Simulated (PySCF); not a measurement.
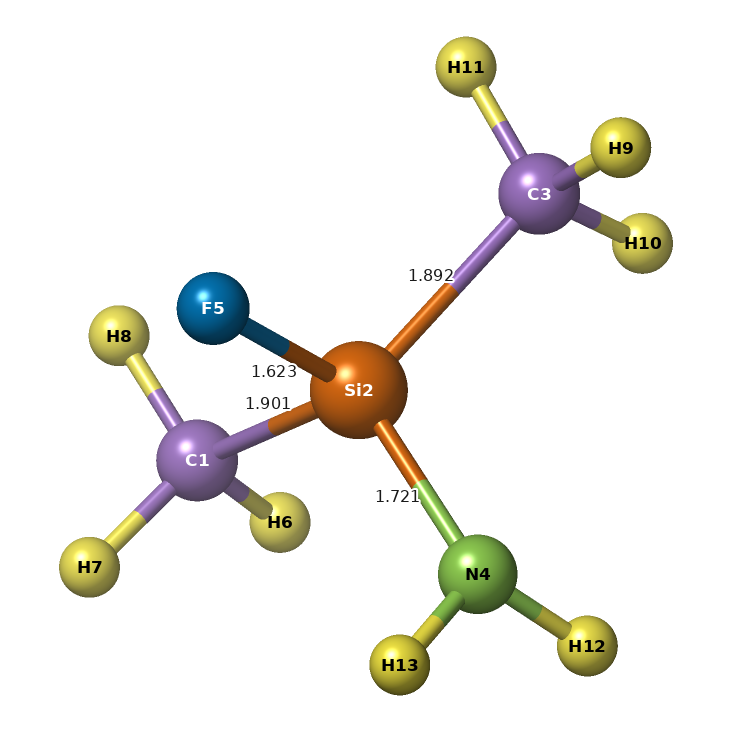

Bond lengths are marked in Å; every bond is drawn as one stick. The computed structure is the end point of a GFN2-xTB optimisation. No frequency run is at hand to confirm it as a minimum.

Q: Assign a bond order to each marked bond.

A: C1–Si2 single; Si2–C3 single; Si2–N4 single; Si2–F5 single.

Q: Give the structure as SMILES.

A: C[Si](C)(N)F

Run time: the TDDFT PBE0/def2-SVPD run behind this (13 atoms in its input) took 18 s on one thread of Arm Neoverse V2, with a peak memory of 0.7 GiB. The host was shared with other jobs, which can slow a run.
